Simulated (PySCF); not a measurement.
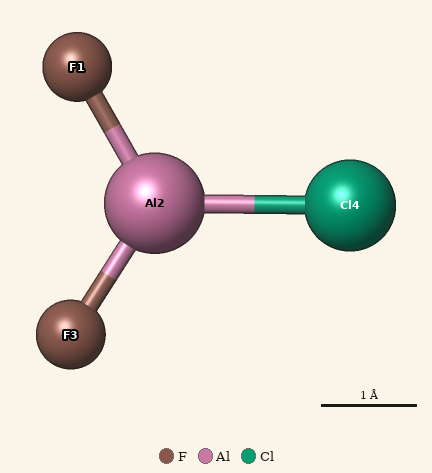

Figure 1. The starting structure (ball-and-stick view, seen on its broad side; atoms are numbered from 1 in the order of the input). Sticks mark near contacts. Bond lengths as drawn: Al–Cl 2.06 Å and Al–F 1.64 to 1.65 Å.

Geometry relaxation, with input and output: AlClF2 (charge +1)

AlClF2, charge +1, multiplicity 2, computed with HF/3-21G, UHF (PySCF 2.14.0).

The atoms were displaced at random from an optimised geometry. The geometry is that of the parent species in another charge or spin state. Figures and captions count atoms from 1; the log counts them from 0 in places.

## Input (run.py)
```python
from pyscf import gto, scf, symm
from pyscf.hessian import thermo
from pyscf.geomopt.geometric_solver import kernel as optimise

molecule = gto.M(
    atom='F 1.000001 0.720881 1.167671; Al 0.058462 -0.063068 0.061886; F 0.278215 -1.677842 -0.123408; Cl -1.322185 0.981266 -1.049608',
    charge=1,
    basis='3-21g',
    verbose=3,
    spin=1,
    max_memory=1860,
)

mf = scf.UHF(molecule)
mf.conv_tol = 1e-10
mf = mf.newton()
converged, mol_eq = optimise(mf, maxsteps=80)
print('converged:', converged)
print(mol_eq.tostring())

mf.reset(mol_eq)
molecule = mol_eq
mf.kernel()
e_tot = mf.e_tot
print('Final energy', e_tot)
hess = mf.Hessian().kernel()
modes = thermo.harmonic_analysis(molecule, hess)
thermo.dump_normal_mode(molecule, modes)
symm.geom.TOLERANCE = 1e-3  # for the symmetry number
th = thermo.thermo(mf, modes['freq_au'], 298.15, 101325)
thermo.dump_thermo(molecule, th)
```

Run on 1 thread of Arm Neoverse V2, 24 GiB of memory available, shared host.

Launch command:
```bash
OMP_NUM_THREADS=1 python run.py
```

## Log
```
#|     Arguments passed to driver run_optimizer():      |#
customengine              <pyscf.geomopt.geometric_solver.PySCFEngine object>
maxiter                   80
----------------------------------------------------------
Custom engine selected.
Bonds will be generated from interatomic distances less than 1.20 times sum of covalent radii
12 internal coordinates being used (instead of 12 Cartesians)
Internal coordinate system (atoms numbered from 1):
Distance 1-2
Distance 2-3
Distance 2-4
Angle 1-2-4
Angle 3-2-4
Out-of-Plane 2-1-3-4
Translation-X 1-4
Translation-Y 1-4
Translation-Z 1-4
Rotation-A 1-4
Rotation-B 1-4
Rotation-C 1-4
<class 'geometric.internal.Distance'> : 3
<class 'geometric.internal.Angle'> : 2
<class 'geometric.internal.OutOfPlane'> : 1
<class 'geometric.internal.TranslationX'> : 1
<class 'geometric.internal.TranslationY'> : 1
<class 'geometric.internal.TranslationZ'> : 1
<class 'geometric.internal.RotationA'> : 1
<class 'geometric.internal.RotationB'> : 1
<class 'geometric.internal.RotationC'> : 1
> ===== Optimization Info: ====
> Job type: Energy minimization
> Maximum number of optimization cycles: 80
> Initial / maximum trust radius (Angstrom): 0.100 / 0.300
> Convergence Criteria:
> Will converge when all 5 criteria are reached:
>  |Delta-E| < 1.00e-06
>  RMS-Grad  < 3.00e-04
>  Max-Grad  < 4.50e-04
>  RMS-Disp  < 1.20e-03
>  Max-Disp  < 1.80e-03
> === End Optimization Info ===

Geometry optimization cycle 1
Cartesian coordinates (Angstrom)
 Atom        New coordinates             dX        dY        dZ
   F   1.000001   0.720881   1.167671    0.000000  0.000000  0.000000
  Al   0.058462  -0.063068   0.061886    0.000000  0.000000  0.000000
   F   0.278215  -1.677842  -0.123408    0.000000  0.000000  0.000000
  Cl  -1.322185   0.981266  -1.049608    0.000000  0.000000  0.000000

WARN: Mole.unit (angstrom) is changed to Bohr

WARN: HOMO -0.484359404434887 >= LUMO -0.484359404434887

converged SCF energy = -895.465063688691  <S^2> = 0.7513394  2S+1 = 2.0013389
--------------- SecondOrderUHF_Scanner gradients ---------------
         x                y                z
0 F     0.0194019969     0.0006025457     0.0188338076
1 Al    -0.0989951245     0.0670226101    -0.0806068841
2 F     0.0116053079    -0.0165342390     0.0070546180
3 Cl     0.0679878196    -0.0510909168     0.0547184586
----------------------------------------------
cycle 1: E = -895.465063689  dE = -895.465  norm(grad) = 0.179459
Step    0 : Gradient = 8.973e-02/1.442e-01 (rms/max) Energy = -895.4650636887
Hessian Eigenvalues: 4.50000e-02 5.00000e-02 5.00000e-02 ... 2.87810e-01 4.25881e-01 4.41755e-01

Geometry optimization cycle 2
Cartesian coordinates (Angstrom)
 Atom        New coordinates             dX        dY        dZ
   F   0.975787   0.816112   1.170440   -0.024214  0.095231  0.002769
  Al   0.157375  -0.128879   0.133883    0.098913 -0.065811  0.071997
   F   0.216341  -1.717049  -0.190197   -0.061874 -0.039207 -0.066789
  Cl  -1.335010   0.991053  -1.057585   -0.012825  0.009787 -0.007977
converged SCF energy = -895.493344455031  <S^2> = 0.75147365  2S+1 = 2.0014731
--------------- SecondOrderUHF_Scanner gradients ---------------
         x                y                z
0 F     0.0054076124     0.0011342063     0.0056725032
1 Al    -0.0381865123     0.0268909232    -0.0311286137
2 F     0.0030836092    -0.0059835119     0.0016587639
3 Cl     0.0296952906    -0.0220416176     0.0237973466
----------------------------------------------
cycle 2: E = -895.493344455  dE = -0.0282808  norm(grad) = 0.0720767
Step    1 : Displace = 9.888e-02/1.389e-01 (rms/max) Trust = 1.000e-01 (=) Grad = 3.604e-02/5.613e-02 (rms/max) E (change) = -895.4933444550 (-2.828e-02) Quality = 1.159
Hessian Eigenvalues: 4.50262e-02 5.00000e-02 5.00000e-02 ... 2.60818e-01 4.25149e-01 4.40922e-01

Geometry optimization cycle 3
Cartesian coordinates (Angstrom)
 Atom        New coordinates             dX        dY        dZ
   F   0.971957   0.847942   1.171289   -0.003830  0.031830  0.000849
  Al   0.205908  -0.166995   0.181531    0.048533 -0.038116  0.047648
   F   0.197050  -1.729351  -0.215307   -0.019291 -0.012302 -0.025110
  Cl  -1.360422   1.009642  -1.080973   -0.025412  0.018588 -0.023388
converged SCF energy = -895.501031195315  <S^2> = 0.75164999  2S+1 = 2.0016493
--------------- SecondOrderUHF_Scanner gradients ---------------
         x                y                z
0 F    -0.0007895273    -0.0025805556    -0.0015662557
1 Al    -0.0127941713     0.0097555431    -0.0098654482
2 F     0.0009854666     0.0020681792     0.0013020882
3 Cl     0.0125982319    -0.0092431667     0.0101296158
----------------------------------------------
cycle 3: E = -895.501031195  dE = -0.00768674  norm(grad) = 0.0268259
Step    2 : Displace = 4.949e-02/7.796e-02 (rms/max) Trust = 1.414e-01 (+) Grad = 1.341e-02/1.887e-02 (rms/max) E (change) = -895.5010311953 (-7.687e-03) Quality = 1.343
Hessian Eigenvalues: 4.50846e-02 5.00000e-02 5.00000e-02 ... 2.61251e-01 4.31677e-01 4.49466e-01

Geometry optimization cycle 4
Cartesian coordinates (Angstrom)
 Atom        New coordinates             dX        dY        dZ
   F   0.975412   0.866375   1.180398    0.003455  0.018433  0.009109
  Al   0.238558  -0.188265   0.205072    0.032650 -0.021270  0.023541
   F   0.186785  -1.742564  -0.227316   -0.010265 -0.013212 -0.012009
  Cl  -1.386262   1.025691  -1.101613   -0.025840  0.016049 -0.020641
converged SCF energy = -895.503075892208  <S^2> = 0.75179083  2S+1 = 2.00179
--------------- SecondOrderUHF_Scanner gradients ---------------
         x                y                z
0 F    -0.0002485198    -0.0004428364    -0.0004347120
1 Al    -0.0044853548     0.0029260340    -0.0035090432
2 F     0.0001987749     0.0007794267     0.0003014203
3 Cl     0.0045350996    -0.0032626242     0.0036423349
----------------------------------------------
cycle 4: E = -895.503075892  dE = -0.0020447  norm(grad) = 0.00930895
Step    3 : Displace = 3.272e-02/4.552e-02 (rms/max) Trust = 2.000e-01 (+) Grad = 4.654e-03/6.669e-03 (rms/max) E (change) = -895.5030758922 (-2.045e-03) Quality = 1.301
Hessian Eigenvalues: 4.50712e-02 5.00000e-02 5.00000e-02 ... 2.61261e-01 4.31707e-01 4.48365e-01

Geometry optimization cycle 5
Cartesian coordinates (Angstrom)
 Atom        New coordinates             dX        dY        dZ
   F   0.979136   0.871081   1.185895    0.003724  0.004706  0.005496
  Al   0.253434  -0.197229   0.215584    0.014876 -0.008964  0.010512
   F   0.184583  -1.748315  -0.230149   -0.002202 -0.005751 -0.002833
  Cl  -1.402659   1.035700  -1.114789   -0.016397  0.010009 -0.013175
converged SCF energy = -895.503418320265  <S^2> = 0.75186678  2S+1 = 2.0018659
--------------- SecondOrderUHF_Scanner gradients ---------------
         x                y                z
0 F    -0.0000659973     0.0001281247    -0.0000688693
1 Al    -0.0011287785     0.0007146692    -0.0008527125
2 F    -0.0000280751    -0.0000049266    -0.0000642389
3 Cl     0.0012228508    -0.0008378673     0.0009858207
----------------------------------------------
cycle 5: E = -895.50341832  dE = -0.000342428  norm(grad) = 0.00238991
Step    4 : Displace = 1.633e-02/2.330e-02 (rms/max) Trust = 2.828e-01 (+) Grad = 1.195e-03/1.780e-03 (rms/max) E (change) = -895.5034183203 (-3.424e-04) Quality = 1.223
Hessian Eigenvalues: 4.49982e-02 5.00000e-02 5.00000e-02 ... 2.59046e-01 4.31748e-01 4.49055e-01

Geometry optimization cycle 6
Cartesian coordinates (Angstrom)
 Atom        New coordinates             dX        dY        dZ
   F   0.981364   0.870523   1.188276    0.002229 -0.000558  0.002381
  Al   0.257527  -0.199252   0.218184    0.004093 -0.002024  0.002599
   F   0.185062  -1.749592  -0.229643    0.000479 -0.001277  0.000506
  Cl  -1.409460   1.039558  -1.120275   -0.006801  0.003858 -0.005487
converged SCF energy = -895.503445888495  <S^2> = 0.75189419  2S+1 = 2.0018933
--------------- SecondOrderUHF_Scanner gradients ---------------
         x                y                z
0 F    -0.0000415086     0.0001094293    -0.0000262409
1 Al    -0.0001305703     0.0000276666    -0.0000926200
2 F    -0.0000308089    -0.0000331591    -0.0000506216
3 Cl     0.0002028878    -0.0001039368     0.0001694824
----------------------------------------------
cycle 6: E = -895.503445888  dE = -2.75682e-05  norm(grad) = 0.000355078
Step    5 : Displace = 5.742e-03/9.552e-03 (rms/max) Trust = 3.000e-01 (+) Grad = 1.775e-04/2.841e-04 (rms/max) E (change) = -895.5034458885 (-2.757e-05) Quality = 1.137
Hessian Eigenvalues: 4.47002e-02 4.99999e-02 5.00000e-02 ... 2.51803e-01 4.31756e-01 4.49081e-01

Geometry optimization cycle 7
Cartesian coordinates (Angstrom)
 Atom        New coordinates             dX        dY        dZ
   F   0.982272   0.869553   1.189038    0.000908 -0.000970  0.000762
  Al   0.257840  -0.199075   0.218220    0.000313  0.000178  0.000037
   F   0.185566  -1.749530  -0.229017    0.000504  0.000062  0.000626
  Cl  -1.411185   1.040288  -1.121701   -0.001725  0.000730 -0.001425
converged SCF energy = -895.503446911561  <S^2> = 0.7519  2S+1 = 2.0018991
--------------- SecondOrderUHF_Scanner gradients ---------------
         x                y                z
0 F    -0.0000260263     0.0000545053    -0.0000166189
1 Al     0.0000101418    -0.0000640427     0.0000049385
2 F    -0.0000052396    -0.0000105732    -0.0000122388
3 Cl     0.0000211241     0.0000201105     0.0000239191
----------------------------------------------
cycle 7: E = -895.503446912  dE = -1.02307e-06  norm(grad) = 9.93223e-05
Step    6 : Displace = 1.472e-03/2.354e-03 (rms/max) Trust = 3.000e-01 (=) Grad = 4.966e-05/6.503e-05 (rms/max) E (change) = -895.5034469116 (-1.023e-06) Quality = 1.177
Hessian Eigenvalues: 4.42324e-02 4.99997e-02 5.00000e-02 ... 2.55382e-01 4.31723e-01 4.48653e-01

Geometry optimization cycle 8
Cartesian coordinates (Angstrom)
 Atom        New coordinates             dX        dY        dZ
   F   0.982751   0.868955   1.189405    0.000479 -0.000598  0.000367
  Al   0.257701  -0.198712   0.218041   -0.000139  0.000363 -0.000179
   F   0.185763  -1.749294  -0.228716    0.000197  0.000236  0.000300
  Cl  -1.411722   1.040287  -1.122189   -0.000537 -0.000001 -0.000488
converged SCF energy = -895.503447049532  <S^2> = 0.75190124  2S+1 = 2.0019003
--------------- SecondOrderUHF_Scanner gradients ---------------
         x                y                z
0 F    -0.0000143572     0.0000237418    -0.0000094295
1 Al     0.0000133248    -0.0000552426     0.0000025451
2 F     0.0000092395    -0.0000026656     0.0000071302
3 Cl    -0.0000082072     0.0000341664    -0.0000002458
----------------------------------------------
cycle 8: E = -895.50344705  dE = -1.37971e-07  norm(grad) = 7.39768e-05
```

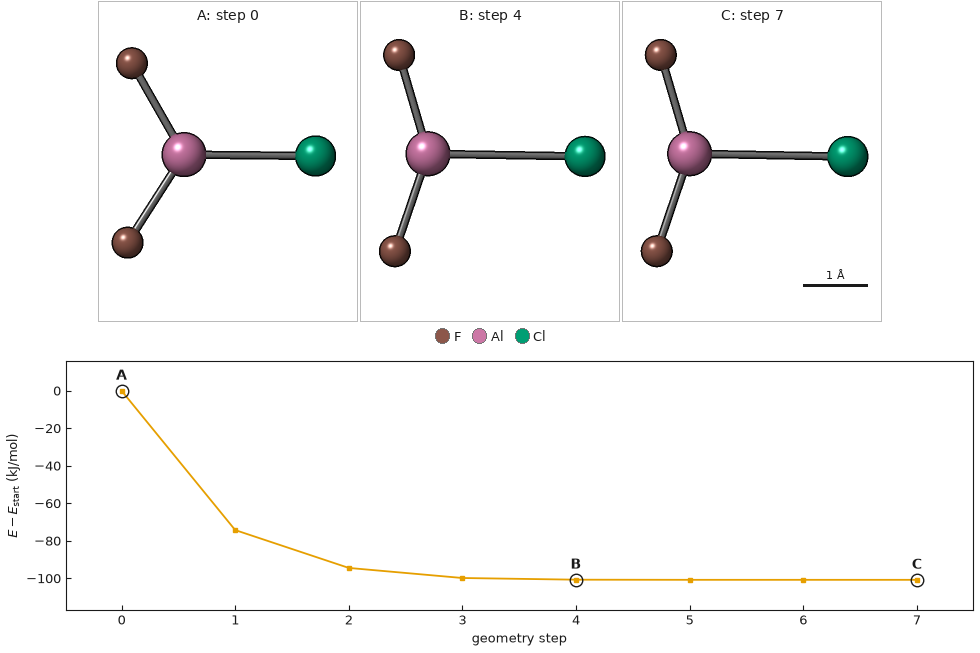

Figure 2. Frames of the relaxation (ball-and-stick view, seen on its broad side) above the curves, on which the letters mark them (steps are counted from 0).

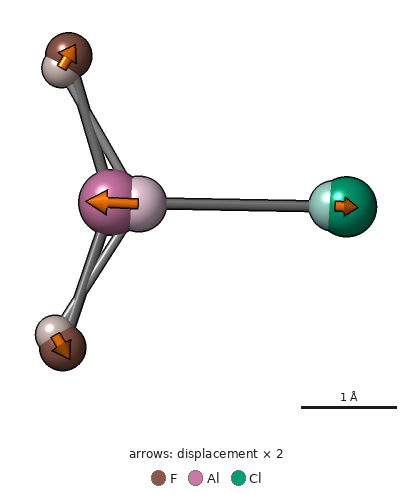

Figure 3. Start (faint) and end (solid) with the displacements as orange arrows, magnified 2 times (ball-and-stick view, seen on its broad side). The two geometries are laid on each other by the best rigid fit. The atom that moves furthest after the best rigid fit is Al2 (0.29 Å). Largest moves by element: Al 0.29 Å, F 0.16 Å, Cl 0.13 Å. Among the contacts that change: Al2–Cl4 2.057 → 2.474 Å, F1–Al2 1.650 → 1.615 Å, Al2–F3 1.640 → 1.615 Å. Among the angles that change: F1–Al2–F3 117.8° → 145.2°, F3–Al2–Cl4 121.9° → 107.5°, F1–Al2–Cl4 120.2° → 107.3°. Over 7 geometry steps the energy falls by 100.8 kJ/mol. The largest force component goes from 5.1 to 0.0028 eV/Å. (Atoms are counted from 1 in the order of the input.)

```
Step    7 : Displace = 6.357e-04/8.494e-04 (rms/max) Trust = 3.000e-01 (=) Grad = 3.699e-05/5.688e-05 (rms/max) E (change) = -895.5034470495 (-1.380e-07) Quality = 1.366
Hessian Eigenvalues: 4.42324e-02 4.99997e-02 5.00000e-02 ... 2.55382e-01 4.31723e-01 4.48653e-01
Converged! =D

converged: True
F           0.98275069        0.86895548        1.18940502
Al          0.25770107       -0.19871227        0.21804104
F           0.18576315       -1.74929350       -0.22871615
Cl         -1.41172191        1.04028729       -1.12218891

WARN: HOMO -0.461388934932493 >= LUMO -0.461388934932493

converged SCF energy = -895.50344704954  <S^2> = 0.75190121  2S+1 = 2.0019003
Final energy -895.5034470495397
Mode                                 0                   1                   2
Irrep
Freq [cm^-1]                      105.5651            169.8948            185.3967
Reduced mass [au]                  22.1177             22.2875             23.7847
Force const [Dyne/A]                0.1452              0.3790              0.4817
Char temp [K]                     151.8847            244.4407            266.7445
Normal mode                   x     y     z       x     y     z       x     y     z
       0   F                -0.09  0.04 -0.08   -0.07  0.11 -0.04    0.06  0.02 -0.07
       1  Al                -0.02 -0.06 -0.03    0.03 -0.03  0.03   -0.11 -0.03  0.11
       2   F                 0.08 -0.09  0.06   -0.09  0.01 -0.09    0.06  0.02 -0.07
       3  Cl                 0.02  0.07  0.04    0.06 -0.04  0.05    0.01  0.00 -0.01
Mode                                 3                   4                   5
Irrep
Freq [cm^-1]                      291.0184            816.3322           1161.8643
Reduced mass [au]                  28.2459             19.8247             22.7895
Force const [Dyne/A]                1.4094              7.7838             18.1257
Char temp [K]                     418.7106           1174.5203           1671.6640
Normal mode                   x     y     z       x     y     z       x     y     z
       0   F                 0.01  0.05  0.02    0.07  0.10  0.09   -0.05 -0.07 -0.06
       1  Al                 0.09 -0.07  0.08   -0.05  0.04 -0.04    0.04  0.12  0.07
       2   F                -0.02 -0.04 -0.03   -0.00 -0.15 -0.04   -0.00 -0.10 -0.03
       3  Cl                -0.07  0.05 -0.06    0.00 -0.00  0.00   -0.00 -0.00 -0.00
temperature 298.1500 [K]
pressure 101325.00 [Pa]
Rotational constants [GHz] 5.59939 2.84027 1.88441
Symmetry number 1
Zero-point energy (ZPE) 0.00622 [Eh]   16329.454 [J/mol]
                           tot       elec      trans        rot        vib
Entropy [J/mol/K]       324.900      5.763    166.233    112.027     40.877
Cv [J/mol/K]             59.377      0.000     12.472     12.472     34.434
Cp [J/mol/K]             67.692      0.000     20.786     12.472     34.434
Internal energy [J/mol]                      3718.434   3718.434  22741.642
Internal energy [Eh]   -895.49195  -895.50345
Enthalpy [J/mol]                             6197.391   3718.434  22741.642
Enthalpy [Eh]          -895.49101
Gibbs free energy [J/mol]                  -43365.093 -29682.385  10554.308
Gibbs free energy [Eh] -895.52790
```

## Trajectory as extended XYZ (Å, eV, eV/Å), 8 frames, from step=0 to step=7
```
4
Properties=species:S:1:pos:R:3:forces:R:3 step=0 energy=-24366.84572
F     1.0000    0.7209    1.1677   -0.9977  -0.0310  -0.9685
Al    0.0585   -0.0631    0.0619    5.0905  -3.4464   4.1450
F     0.2782   -1.6778   -0.1234   -0.5968   0.8502  -0.3628
Cl   -1.3222    0.9813   -1.0496   -3.4961   2.6272  -2.8137
4
Properties=species:S:1:pos:R:3:forces:R:3 step=1 energy=-24367.61528
F     0.9758    0.8161    1.1704   -0.2781  -0.0583  -0.2917
Al    0.1574   -0.1289    0.1339    1.9636  -1.3828   1.6007
F     0.2163   -1.7170   -0.1902   -0.1586   0.3077  -0.0853
Cl   -1.3350    0.9911   -1.0576   -1.5270   1.1334  -1.2237
4
Properties=species:S:1:pos:R:3:forces:R:3 step=2 energy=-24367.82444
F     0.9720    0.8479    1.1713    0.0406   0.1327   0.0805
Al    0.2059   -0.1670    0.1815    0.6579  -0.5017   0.5073
F     0.1971   -1.7294   -0.2153   -0.0507  -0.1064  -0.0670
Cl   -1.3604    1.0096   -1.0810   -0.6478   0.4753  -0.5209
4
Properties=species:S:1:pos:R:3:forces:R:3 step=3 energy=-24367.88008
F     0.9754    0.8664    1.1804    0.0128   0.0228   0.0224
Al    0.2386   -0.1883    0.2051    0.2306  -0.1505   0.1804
F     0.1868   -1.7426   -0.2273   -0.0102  -0.0401  -0.0155
Cl   -1.3863    1.0257   -1.1016   -0.2332   0.1678  -0.1873
4
Properties=species:S:1:pos:R:3:forces:R:3 step=4 energy=-24367.88940
F     0.9791    0.8711    1.1859    0.0034  -0.0066   0.0035
Al    0.2534   -0.1972    0.2156    0.0580  -0.0367   0.0438
F     0.1846   -1.7483   -0.2301    0.0014   0.0003   0.0033
Cl   -1.4027    1.0357   -1.1148   -0.0629   0.0431  -0.0507
4
Properties=species:S:1:pos:R:3:forces:R:3 step=5 energy=-24367.89015
F     0.9814    0.8705    1.1883    0.0021  -0.0056   0.0013
Al    0.2575   -0.1993    0.2182    0.0067  -0.0014   0.0048
F     0.1851   -1.7496   -0.2296    0.0016   0.0017   0.0026
Cl   -1.4095    1.0396   -1.1203   -0.0104   0.0053  -0.0087
4
Properties=species:S:1:pos:R:3:forces:R:3 step=6 energy=-24367.89018
F     0.9823    0.8696    1.1890    0.0013  -0.0028   0.0009
Al    0.2578   -0.1991    0.2182   -0.0005   0.0033  -0.0003
F     0.1856   -1.7495   -0.2290    0.0003   0.0005   0.0006
Cl   -1.4112    1.0403   -1.1217   -0.0011  -0.0010  -0.0012
4
Properties=species:S:1:pos:R:3:forces:R:3 step=7 energy=-24367.89018
F     0.9828    0.8690    1.1894    0.0007  -0.0012   0.0005
Al    0.2577   -0.1987    0.2180   -0.0007   0.0028  -0.0001
F     0.1858   -1.7493   -0.2287   -0.0005   0.0001  -0.0004
Cl   -1.4117    1.0403   -1.1222    0.0004  -0.0018   0.0000
```

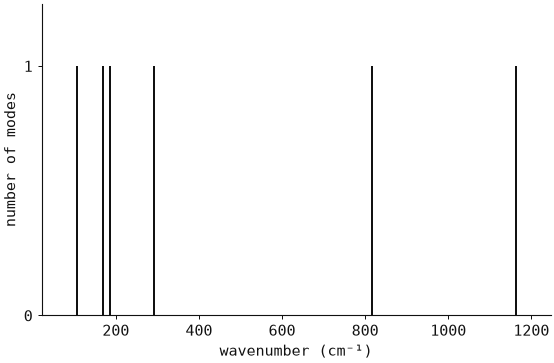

Figure 4. Harmonic vibrational wavenumbers from the force constants; neighbouring modes closer than 5 cm⁻¹ are counted in one stick. 6 modes from 106 to 1162 cm⁻¹, none imaginary.

## Key numbers

```tsv
quantity	value
outcome	converged
total energy	−895.503447 hartree
basis functions	44
⟨S²⟩	0.752
zero-point energy	0.006220 hartree
wavenumbers, lowest and highest	106 and 1162 cm⁻¹
wall time	6.9 s
peak memory	0.14 GiB
```

## Remarks

The record of the run, not the program, notes: dipole of an ion depends on the origin; symmetry number missed.
